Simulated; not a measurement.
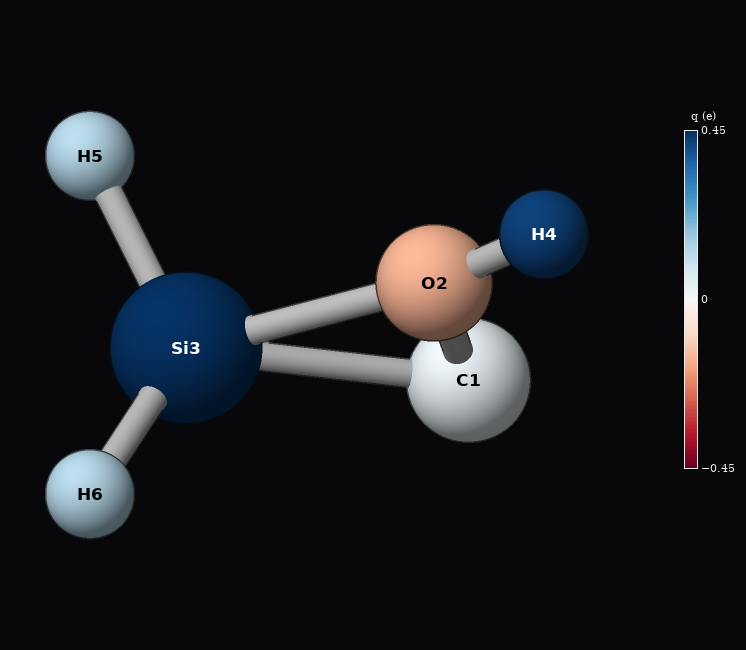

Atoms are coloured by their Mulliken charges. Charge +1, singlet. Computed geometry: PBE0-D4/def2-TZVP optimisation. No frequency run is at hand to confirm it as a minimum. Level of theory: RKS PBE0-D4/def2-TZVP.

Give the Mulliken charges atom by atom.

```tsv
atom	value (e)
C1	0.03
O2	−0.16
Si3	0.45
H4	0.42
H5	0.13
H6	0.13
```

Mulliken values depend strongly on the basis set and can even reverse the polarity of a bond.

A run of the PBE0-D4/def2-TZVP calculation behind this (6 atoms in its input) took 37 s of wall time on 2 threads of AMD EPYC. The host was shared, and the program was a development build.
